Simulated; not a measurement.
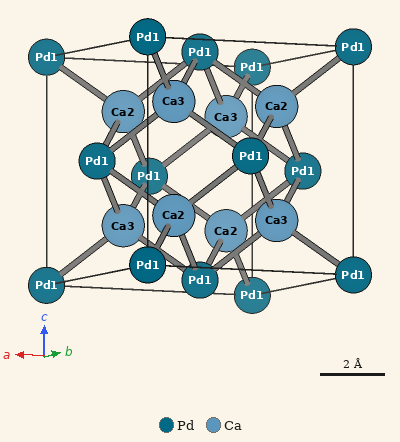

The starting structure (ball-and-stick view of the cell 4 times as large as that of the calculation, set on its symmetry axes, seen at an oblique angle; atoms are numbered from 1 in the order of the input). An atom can appear more than once, as a periodic image. Near neighbours in the periodic cell (some may lie outside the picture): Pd has 8 Ca at 3.11 Å; Ca has 4 Pd at 3.11 Å.

**Run report: Ca2Pd, geometry relaxation**

- system: Ca2Pd (Fm-3m, 3 atoms in the cell)
- method: DFT, PBEsol, PAW with the program's default frozen-core files, scalar-relativistic, no spin polarisation

The structure was built on a prototype by a generator; it need not be a known phase. It belongs to a series of runs on one base structure; here: cell and atoms relaxed, PAW files. Figures and captions count atoms from 1; the log counts them from 0 in places.

Input file
```yaml
crystal:
  lattice:
    - [0.0, 3.5925997675, 3.5925997675]
    - [3.5925997675, 0.0, 3.5925997675]
    - [3.5925997675, 3.5925997675, 0.0]
  atoms:
    - { symbol: Pd, position: [0.0, 0.0, 0.0] }
    - { symbol: Ca, position: [0.25, 0.25, 0.25] }
    - { symbol: Ca, position: [0.75, 0.75, 0.75] }
kpoints:
  mp_grid: { grid: [9, 9, 9] }
scf:
  occupations: { method: fermi_dirac, width: 0.05 }
hamiltonian:
  xc: pbesol
  pseudopotentials: { kind: paw }
output:
  forces: true
  stress: true
relax:
  f_tol: 0.005
  max_steps: 50
  cell: {}
```

Machine: 1 thread of Intel Xeon (Granite Rapids), 144 GiB of memory available, shared host.

Run as:
```bash
dft run input.yaml --threads 1 --pin off --max-ram 3072MiB --backend cpu --events-out ev --progress --plain --runs-dir out
```

The program's output
```
Engine: dft, x86_64-unknown-linux-gnu
Pseudopotentials: kind: paw
Pseudopotential: Pd, paw, valence charge 18, recommended cutoff 420 eV (normal), Pd.paw
Pseudopotential: Ca, paw, valence charge 10, recommended cutoff 420 eV (normal), Ca.paw
Functional definition: PBEsol
  exchange = pbesol_x
  correlation = pbesol_c
Crystal: 3 atoms, lattice volume = 92.738 Å³
Basis set: ecut = 420 eV, 1837 PW (Γ), exchange–correlation on 72×72×72 points (8 copies of the dense FFT grid, shifted against one another)
Bands: 23, of which v1, the nominal top of the filled ones, is band 19 counted from 1 (18 counted from 0)
Symmetry: 48 space group operations
Space group: Fm-3m (ITA 225), of the structure as read, at distance tolerance 4.5e-5 Å
k-points: 35 of 729
Non-local potential: Pd, projectors of the file, l = 0: 2, l = 1: 2, l = 2: 2, l = 3: 1
Non-local potential: Ca, projectors of the file, l = 0: 3, l = 1: 2, l = 2: 2
PAW form: soft (Blöchl's): semilocal exchange-correlation on the pseudo side does not see the compensation charge
PAW frozen core: Pd, regenerated for the run's functional, and the local potential with it (the file was generated under x = pbe(κ = 0.804, μ = 0.2195149727645171), c = pbe(β = 0.06672455060314922))
PAW frozen core: Ca, regenerated for the run's functional, and the local potential with it (the file was generated under x = pbe(κ = 0.804, μ = 0.2195149727645171), c = pbe(β = 0.06672455060314922))
PAW one-centre angular grid: Pd, 590 points (default); XC on 64 Gauss nodes
PAW one-centre angular grid: Ca, 110 points (default); XC on 64 Gauss nodes
Initial density: superposition of atomic densities (neutral atoms: chi_scale 0, normalization atom), corrected by the library's trained network
Initial wavefunctions: pseudopotential atomic-orbital guess
Functional: x = pbesol(κ = 0.804, μ = 0.12345679012345678), c = pbesol(β = 0.046)
SCF iter   1: F=—  HF=-10495.405664 eV  |F-HF|=—  |Δ(HF+E_count)|=         —  Δρ=7.87e-3  dr2=7.85e-2  ethr=1.77e-3  ⟨swp⟩=6.9  Hψ=3899  notcnv=0
preconditioner: auto → Kerker (q_TF=auto, 2.351 Å⁻¹)  [metal: Δε(μ)=0.063 eV  Ē_g=3.721 eV  σ=0.050 eV  W_gap=0.30  n_scr=14 (ndim 8)  ℏωp=14.4 eV  f_vac=0.003  D(μ)=1.44/eV (n_scr^D=8)]
SCF iter   2: F=—  HF=-10495.391980 eV  |F-HF|=—  |Δ(HF+E_count)|=   1.37e-2  Δρ=2.83e-3  dr2=5.87e-3  ethr=2.07e-4  ⟨swp⟩=2.0  Hψ=1451  notcnv=0
SCF iter   3: F=—  HF=-10495.391054 eV  |F-HF|=—  |Δ(HF+E_count)|=   9.26e-4  Δρ=1.10e-3  dr2=1.14e-3  ethr=1.55e-5  ⟨swp⟩=2.0  Hψ=989  notcnv=0
SCF iter   4: F=—  HF=-10495.390801 eV  |F-HF|=—  |Δ(HF+E_count)|=   2.53e-4  Δρ=2.81e-4  dr2=1.45e-4  ethr=3.01e-6  ⟨swp⟩=3.0  Hψ=1336  notcnv=0
SCF iter   5: F=—  HF=-10495.390780 eV  |F-HF|=—  |Δ(HF+E_count)|=   2.12e-5  Δρ=8.96e-5  dr2=2.18e-5  ethr=3.83e-7  ⟨swp⟩=2.1  Hψ=965  notcnv=0
SCF iter   6: F=—  HF=-10495.390777 eV  |F-HF|=—  |Δ(HF+E_count)|=   2.80e-6  Δρ=4.56e-5  dr2=3.51e-6  ethr=5.74e-8  ⟨swp⟩=2.0  Hψ=909  notcnv=0
SCF iter   7: F=—  HF=-10495.390776 eV  |F-HF|=—  |Δ(HF+E_count)|=   4.20e-7  Δρ=1.26e-5  dr2=1.75e-7  ethr=9.24e-9  ⟨swp⟩=2.0  Hψ=1048  notcnv=0
SCF iter   8: F=-10495.390776 eV  HF=-10495.390776 eV  |F-HF|=8.22e-10  |Δ(HF+E_count)|=   1.60e-8  Δρ=1.52e-6  dr2=2.71e-9  ethr=2.63e-10  ⟨swp⟩=4.0  Hψ=2505  notcnv=0
SCF 1 converged in 8 iterations: F = -10495.390776 eV  dr2 = 2.71e-9
  greatest PAW one-centre occupation: 0.999 electrons in one spin orbital (limit 2), on the Pd atom at site 0 (counted from 0), in its partial waves of l = 0
relax step   1: F+E_penalty+E_count = -10495.39077633 eV  Δ(F+E_penalty+E_count) = +0.000e0 eV  max|allowed force component| = 6.168e-18 eV/Å  Δτ_max = 0.0000 Å  P = -3.021 GPa  Ω = 92.738 Å³  (8 SCF iters, dr2 threshold 1.00e-7 eV, accepted)
Crystal: 3 atoms, lattice volume = 85.140 Å³
Basis set: ecut = 420 eV, 1687 PW (Γ), exchange–correlation on 72×72×72 points (8 copies of the dense FFT grid, shifted against one another)
Initial density: handed on by an earlier stage of this run
Initial wavefunctions: those handed on with the density
iter 1 solved again at ethr=1.59e-3 eV; its pass at ethr=3.10e-3 eV (dr2=6.04e-1 eV) is discarded
SCF iter   1: F=—  HF=-10495.575383 eV  |F-HF|=—  |Δ(HF+E_count)|=         —  Δρ=1.91e-2  dr2=6.13e-1  ethr=1.59e-3  ⟨swp⟩=1.0  Hψ=4594  notcnv=0
preconditioner: auto → Kerker (q_TF=auto, 2.385 Å⁻¹)  [metal: Δε(μ)=0.049 eV  Ē_g=3.726 eV  σ=0.050 eV  W_gap=0.24  n_scr=14 (ndim 8)  ℏωp=15.1 eV  f_vac=0.000  D(μ)=1.26/eV (n_scr^D=8)]
SCF iter   2: F=—  HF=-10495.490790 eV  |F-HF|=—  |Δ(HF+E_count)|=   8.46e-2  Δρ=9.93e-3  dr2=5.61e-2  ethr=1.59e-3  ⟨swp⟩=2.0  Hψ=1180  notcnv=0
SCF iter   3: F=—  HF=-10495.480545 eV  |F-HF|=—  |Δ(HF+E_count)|=   1.02e-2  Δρ=3.18e-3  dr2=8.92e-3  ethr=1.48e-4  ⟨swp⟩=2.0  Hψ=1441  notcnv=0
SCF iter   4: F=—  HF=-10495.477720 eV  |F-HF|=—  |Δ(HF+E_count)|=   2.82e-3  Δρ=5.17e-4  dr2=5.99e-4  ethr=2.35e-5  ⟨swp⟩=2.0  Hψ=1434  notcnv=0
SCF iter   5: F=—  HF=-10495.477575 eV  |F-HF|=—  |Δ(HF+E_count)|=   1.45e-4  Δρ=1.62e-4  dr2=2.74e-5  ethr=1.58e-6  ⟨swp⟩=2.0  Hψ=1049  notcnv=0
SCF iter   6: F=—  HF=-10495.477571 eV  |F-HF|=—  |Δ(HF+E_count)|=   4.51e-6  Δρ=3.61e-5  dr2=1.47e-6  ethr=7.20e-8  ⟨swp⟩=2.0  Hψ=990  notcnv=0
SCF iter   7: F=-10495.477571 eV  HF=-10495.477571 eV  |F-HF|=5.03e-8  |Δ(HF+E_count)|=   1.36e-7  Δρ=7.86e-6  dr2=1.50e-7  ethr=7.89e-10  ⟨swp⟩=4.0  Hψ=2520  notcnv=0
SCF 2 converged in 7 iterations: F = -10495.477571 eV  dr2 = 1.50e-7
relax step   2: F+E_penalty+E_count = -10495.47757055 eV  Δ(F+E_penalty+E_count) = -8.679e-2 eV  max|allowed force component| = 4.240e-17 eV/Å  Δτ_max = 0.0000 Å  P = -0.438 GPa  Ω = 85.140 Å³  energy of the carried Pulay correction = +3.633e-4 eV  (7 SCF iters, dr2 threshold 3.00e-7 eV, accepted)
Crystal: 3 atoms, lattice volume = 83.974 Å³
Basis set: ecut = 420 eV, 1639 PW (Γ), exchange–correlation on 72×72×72 points (8 copies of the dense FFT grid, shifted against one another)
iter 1 solved again at ethr=3.81e-5 eV; its pass at ethr=3.10e-3 eV (dr2=1.45e-2 eV) is discarded
SCF iter   1: F=—  HF=-10495.481509 eV  |F-HF|=—  |Δ(HF+E_count)|=         —  Δρ=2.95e-3  dr2=1.44e-2  ethr=3.81e-5  ⟨swp⟩=1.0  Hψ=4380  notcnv=0
preconditioner: auto → Kerker (q_TF=auto, 2.391 Å⁻¹)  [metal: Δε(μ)=0.042 eV  Ē_g=4.045 eV  σ=0.050 eV  W_gap=0.21  n_scr=14 (ndim 8)  ℏωp=15.2 eV  f_vac=0.000  D(μ)=1.29/eV (n_scr^D=8)]
SCF iter   2: F=—  HF=-10495.479279 eV  |F-HF|=—  |Δ(HF+E_count)|=   2.23e-3  Δρ=1.43e-3  dr2=1.04e-3  ethr=3.80e-5  ⟨swp⟩=2.0  Hψ=1086  notcnv=0
SCF iter   3: F=—  HF=-10495.479079 eV  |F-HF|=—  |Δ(HF+E_count)|=   2.00e-4  Δρ=5.11e-4  dr2=2.70e-4  ethr=2.74e-6  ⟨swp⟩=2.0  Hψ=988  notcnv=0
SCF iter   4: F=—  HF=-10495.478997 eV  |F-HF|=—  |Δ(HF+E_count)|=   8.21e-5  Δρ=9.77e-5  dr2=1.18e-5  ethr=7.09e-7  ⟨swp⟩=2.0  Hψ=1049  notcnv=0
SCF iter   5: F=—  HF=-10495.478994 eV  |F-HF|=—  |Δ(HF+E_count)|=   3.28e-6  Δρ=1.89e-5  dr2=4.34e-7  ethr=3.12e-8  ⟨swp⟩=2.0  Hψ=1413  notcnv=0
SCF iter   6: F=-10495.478994 eV  HF=-10495.478994 eV  |F-HF|=5.58e-9  |Δ(HF+E_count)|=   4.56e-8  Δρ=3.29e-6  dr2=1.75e-8  ethr=7.89e-10  ⟨swp⟩=4.0  Hψ=2445  notcnv=0
SCF 3 converged in 6 iterations: F = -10495.478994 eV  dr2 = 1.75e-8
relax step   3: F+E_penalty+E_count = -10495.47899368 eV  Δ(F+E_penalty+E_count) = -1.423e-3 eV  max|allowed force component| = 5.628e-17 eV/Å  Δτ_max = 0.0000 Å  P = +0.068 GPa  Ω = 83.974 Å³  energy of the carried Pulay correction = +4.218e-4 eV  (6 SCF iters, dr2 threshold 3.00e-7 eV, accepted)
Crystal: 3 atoms, lattice volume = 84.130 Å³
iter 1 solved again at ethr=5.52e-7 eV; its pass at ethr=3.10e-3 eV (dr2=2.10e-4 eV) is discarded
SCF iter   1: F=—  HF=-10495.479064 eV  |F-HF|=—  |Δ(HF+E_count)|=         —  Δρ=3.92e-4  dr2=2.56e-4  ethr=5.52e-7  ⟨swp⟩=2.0  Hψ=4283  notcnv=0
preconditioner: auto → Kerker (q_TF=auto, 2.390 Å⁻¹)  [metal: Δε(μ)=0.033 eV  Ē_g=4.103 eV  σ=0.050 eV  W_gap=0.16  n_scr=14 (ndim 8)  ℏωp=15.1 eV  f_vac=0.000  D(μ)=1.31/eV (n_scr^D=8)]
SCF iter   2: F=—  HF=-10495.479027 eV  |F-HF|=—  |Δ(HF+E_count)|=   3.64e-5  Δρ=1.92e-4  dr2=1.84e-5  ethr=5.52e-7  ⟨swp⟩=2.0  Hψ=1044  notcnv=0
SCF iter   3: F=—  HF=-10495.479024 eV  |F-HF|=—  |Δ(HF+E_count)|=   3.36e-6  Δρ=6.73e-5  dr2=5.00e-6  ethr=4.85e-8  ⟨swp⟩=2.0  Hψ=1390  notcnv=0
SCF iter   4: F=—  HF=-10495.479018 eV  |F-HF|=—  |Δ(HF+E_count)|=   5.49e-6  Δρ=1.68e-5  dr2=2.63e-7  ethr=1.32e-8  ⟨swp⟩=2.0  Hψ=1049  notcnv=0
SCF iter   5: F=-10495.479018 eV  HF=-10495.479018 eV  |F-HF|=5.49e-9  |Δ(HF+E_count)|=   8.80e-8  Δρ=2.74e-6  dr2=1.09e-8  ethr=3.07e-11  ⟨swp⟩=3.0  Hψ=3646  notcnv=0
SCF 4 converged in 5 iterations: F = -10495.479018 eV  dr2 = 1.09e-8
relax step   4: F+E_penalty+E_count = -10495.47901832 eV  Δ(F+E_penalty+E_count) = -2.464e-5 eV  max|allowed force component| = 4.973e-17 eV/Å  Δτ_max = 0.0000 Å  P = -0.001 GPa  Ω = 84.130 Å³  energy of the carried Pulay correction = +4.139e-4 eV  (5 SCF iters, dr2 threshold 1.17e-8 eV, accepted)
Initial wavefunctions: pseudopotential atomic-orbital guess (no wavefunctions were taken with the density)
iter 1 solved again at ethr=1.78e-6 eV; its pass at ethr=3.10e-3 eV (dr2=6.78e-4 eV) is discarded
SCF iter   1: F=—  HF=-10495.478465 eV  |F-HF|=—  |Δ(HF+E_count)|=         —  Δρ=9.16e-5  dr2=1.18e-6  ethr=1.78e-6  ⟨swp⟩=2.7  Hψ=5700  notcnv=0
eigensolver tolerance schedule: the retry pair's looser diagonalisation over-reported the residual by 573.86 of it (diagonalisation noise at 0.49 of the residual, at the tolerance the schedule requests for it); recorded, not acted on — ethr = c·dr2/N_el stays at c = 1.0e-1
preconditioner: auto → Kerker (q_TF=auto, 2.390 Å⁻¹)  [metal: Δε(μ)=0.033 eV  Ē_g=4.096 eV  σ=0.050 eV  W_gap=0.16  n_scr=14 (ndim 8)  ℏωp=15.1 eV  f_vac=0.000  D(μ)=1.31/eV (n_scr^D=8)]
SCF iter   2: F=—  HF=-10495.478466 eV  |F-HF|=—  |Δ(HF+E_count)|=   1.05e-6  Δρ=4.62e-5  dr2=5.19e-7  ethr=3.10e-9  ⟨swp⟩=2.1  Hψ=1470  notcnv=0
SCF iter   3: F=—  HF=-10495.478466 eV  |F-HF|=—  |Δ(HF+E_count)|=   2.34e-7  Δρ=1.70e-5  dr2=9.38e-8  ethr=1.37e-9  ⟨swp⟩=2.0  Hψ=1000  notcnv=0
SCF iter   4: F=—  HF=-10495.478466 eV  |F-HF|=—  |Δ(HF+E_count)|=   2.41e-8  Δρ=2.24e-6  dr2=2.49e-9  ethr=2.47e-10  ⟨swp⟩=2.1  Hψ=1400  notcnv=0
SCF iter   5: F=—  HF=-10495.478466 eV  |F-HF|=—  |Δ(HF+E_count)|=  9.66e-10  Δρ=2.24e-7  dr2=6.90e-11  ethr=6.56e-12  ⟨swp⟩=2.0  Hψ=1048  notcnv=0
SCF iter   6: F=-10495.478466 eV  HF=-10495.478466 eV  |F-HF|=7.28e-12  |Δ(HF+E_count)|=  1.46e-11  Δρ=1.09e-7  dr2=1.79e-11  ethr=1.00e-12  ⟨swp⟩=5.4  Hψ=3119  notcnv=0
SCF 5 converged in 6 iterations: F = -10495.478466 eV  dr2 = 1.79e-11
relax step   5: F+E_penalty+E_count = -10495.47846599 eV  Δ(F+E_penalty+E_count) = +5.523e-4 eV  max|allowed force component| = 5.744e-17 eV/Å  Δτ_max = 0.0000 Å  P = +0.004 GPa  Ω = 84.130 Å³  stress off target by 3.73e-3 GPa  SCF on the basis re-selected at this cell (its energy is not comparable with the rows above)  (6 SCF iters)
```

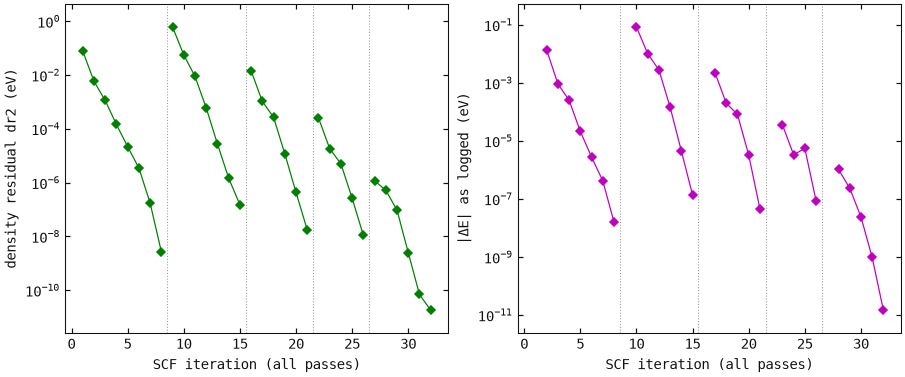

Convergence of the self-consistent field: density residual dr2 and size of the energy change against the SCF iteration. The dotted lines part the SCF passes of the relaxation: geometry steps, rejected trials and re-solves on a re-selected basis. The 5 passes take 5 to 8 iterations each, 32 in all.

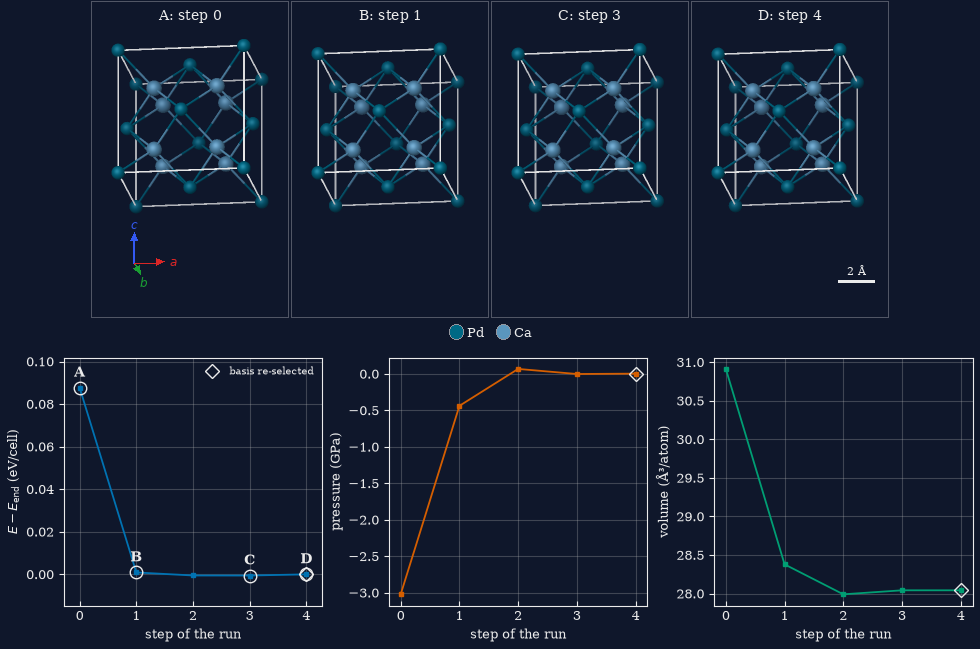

Frames of the relaxation (ball-and-stick view of the cell 4 times as large as that of the calculation, set on its symmetry axes, seen at an oblique angle) above the curves, on which the letters mark them (the first geometry is step 0 here and step 1 in the log).

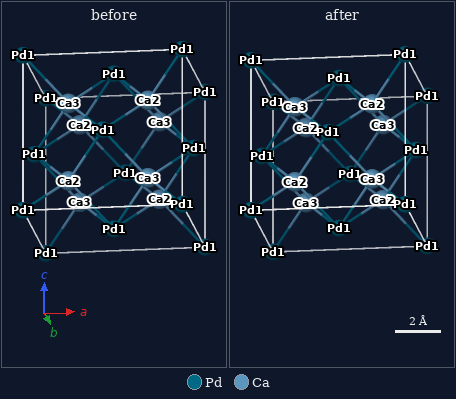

Before (left) and after (right) the relaxation, at one scale (ball-and-stick view of the cell 4 times as large as that of the calculation, set on its symmetry axes, seen at an oblique angle). Over 3 geometry steps the energy falls by 88.2 meV per cell of the calculation. All forces vanish by symmetry, so only the cell relaxes. The pressure goes from −3.02 to 0.00 GPa. The atoms keep their places relative to the cell (all moves are under 0.005 Å). The drawn cell changes as follows: a = b = c 7.185 → 6.956 Å (−3.2 %); the volume changes by −9.3 %. Among the contacts that change: Pd1–Ca2 3.111 → 3.012 Å. The space group stays Fm-3m (No. 225). A last SCF at the same geometry on a re-selected plane-wave basis shifts the energy by +0.6 meV per cell of the calculation. (Atoms are counted from 1 in the order of the input.)

```
basis re-selected at this cell: Δ(F+E_penalty+E_count) = +5.523e-4 eV, ΔP = +0.005 GPa vs the last step (what re-selecting the basis moved, of the pressure what is left beyond the Pulay correction that the steps carried, after the strain that the cell walked since its last selection, with what the two solves' SCF thresholds leave and, on support functions, any second-order correction that the steps lacked; it is no measure of the basis error at this ecutwfc). This SCF's stress stands 3.73e-3 GPa from its target on what of the cell is left free (relax.cell.stress_tol is 5.00e-2 GPa) and its largest allowed force component is 5.74e-17 eV/Å (relax.f_tol is 5.00e-3 eV/Å): within both
SCF converged after 6 iterations
Free energy (F): -10495.478466 eV
Harris-Foulkes:  -10495.478466 eV  (|F-HF|=7.28e-12)
Internal energy: -10495.468408 eV  (E = F + TS)
E sigma→0 (E₀):  -10495.473437 eV
Entropy (-TS):   -0.010058 eV (-3.353 meV/atom)
Fermi energy:    8.450461 eV
--- Per-component energies (eV) ---
  E_band       = -614.475058
  E_kinetic    = 1072.658802
  E_local      = -4594.374687  (includes V_loc(G=0)·N_el)
  E_nonlocal   = 347.882779
  E_hartree    = 1786.224894
  E_xc         = -439.034835
  E_vxc        = -551.370319  (∫ρ·V_xc dr)
  E_paw        = -5359.291250  (= ΣΔE_a)
  E_vpaw       = -461.721801  (= ΣTr[D̂ρ^β])
  E_aug_tail   = 0.000173  (compensation charges beyond the density's cutoff)
  E_ewald      = -3310.074397
  E_core_change = 0.540113  (= ΣΔE_core)
  E_smearing   = -0.010058  (= −TS)
  E_closure    = 0.000000  (closes the sum)
  Σ components = -10495.478466   (vs F -10495.478466, Δ=0.00e0)
--- Forces (eV/Å), atoms counted from 1 ---
  atom   1  Pd     0.00000000    -0.00000000    -0.00000000
  atom   2  Ca    -0.00000000     0.00000000     0.00000000
  atom   3  Ca     0.00000000    -0.00000000    -0.00000000
  max |Σ_I F_I| component: 8.10e-18 eV/Å
--- Stress (GPa, compression-positive) ---
        0.003731       0.000000       0.000000
        0.000000       0.003731       0.000000
        0.000000       0.000000       0.003731
  P = ⅓ Tr σ = 0.0037 GPa (0.037 kbar)
--- Relaxed structure (4 steps of the walk, 4 accepted, 1 SCFs on fresh bases) ---
  F+E_penalty+E_count = -10495.47846599 eV   max|allowed force component| = 5.744e-17 eV/Å   (the final SCF, on the basis selected at the relaxed cell)
  cell:  # Å, volume = 84.1297 Å³
    - [1.3311659435939729e-33, 3.4778149139988286, 3.4778149139988286]
    - [3.4778149139988286, -2.99353106932616e-34, 3.4778149139988286]
    - [3.4778149139988286, 3.4778149139988286, -1.12098184723703e-33]
  atoms:
    - { symbol: Pd, position: [-6.388316722122753e-34, 5.595361324796327e-34, 5.494845851895794e-34] }
    - { symbol: Ca, position: [0.25, 0.25, 0.25] }
    - { symbol: Ca, position: [0.7500000000000001, 0.7500000000000001, 0.7500000000000001] }
```

Trajectory as extended XYZ (Å, eV, eV/Å), 5 frames, from step=1 to step=5
```
3
Lattice="0.0000 3.5926 3.5926 3.5926 0.0000 3.5926 3.5926 3.5926 0.0000" Properties=species:S:1:pos:R:3:forces:R:3 step=1 energy=-10495.39078 pressure_GPa=-3.02
Pd    0.0000    0.0000    0.0000    0.0000   0.0000   0.0000
Ca    1.7963    1.7963    1.7963    0.0000   0.0000   0.0000
Ca    5.3889    5.3889    5.3889    0.0000   0.0000   0.0000
3
Lattice="0.0000 3.4917 3.4917 3.4917 0.0000 3.4917 3.4917 3.4917 0.0000" Properties=species:S:1:pos:R:3:forces:R:3 step=2 energy=-10495.47757 pressure_GPa=-0.44
Pd    0.0000    0.0000    0.0000    0.0000   0.0000   0.0000
Ca    1.7458    1.7458    1.7458    0.0000   0.0000   0.0000
Ca    5.2375    5.2375    5.2375    0.0000   0.0000   0.0000
3
Lattice="0.0000 3.4757 3.4757 3.4757 0.0000 3.4757 3.4757 3.4757 0.0000" Properties=species:S:1:pos:R:3:forces:R:3 step=3 energy=-10495.47899 pressure_GPa=0.07
Pd    0.0000    0.0000    0.0000    0.0000   0.0000   0.0000
Ca    1.7378    1.7378    1.7378    0.0000   0.0000   0.0000
Ca    5.2135    5.2135    5.2135    0.0000   0.0000   0.0000
3
Lattice="0.0000 3.4778 3.4778 3.4778 0.0000 3.4778 3.4778 3.4778 0.0000" Properties=species:S:1:pos:R:3:forces:R:3 step=4 energy=-10495.47902 pressure_GPa=-0.00
Pd    0.0000    0.0000    0.0000    0.0000   0.0000   0.0000
Ca    1.7389    1.7389    1.7389    0.0000   0.0000   0.0000
Ca    5.2167    5.2167    5.2167    0.0000   0.0000   0.0000
3
Lattice="0.0000 3.4778 3.4778 3.4778 0.0000 3.4778 3.4778 3.4778 0.0000" Properties=species:S:1:pos:R:3:forces:R:3 step=5 energy=-10495.47847 pressure_GPa=0.00
Pd    0.0000    0.0000    0.0000    0.0000   0.0000   0.0000
Ca    1.7389    1.7389    1.7389    0.0000   0.0000   0.0000
Ca    5.2167    5.2167    5.2167    0.0000   0.0000   0.0000
```

Key numbers

- outcome: converged
- space group (tolerance 0.01 Å): Fm-3m (225)
- electrons treated: 38
- free energy: −10495.4785 eV
- Fermi energy: 8.450 eV
- pressure: 0.00 GPa
- final volume: 84.13 Å³
- largest force (length of the vector) at the end: under 0.001 eV/Å
- final cell: a = 4.918 Å, b = 4.918 Å, c = 4.918 Å, α = 60.00°, β = 60.00°, γ = 60.00°
- wall time: 7.8 s
- peak memory: 0.43 GiB
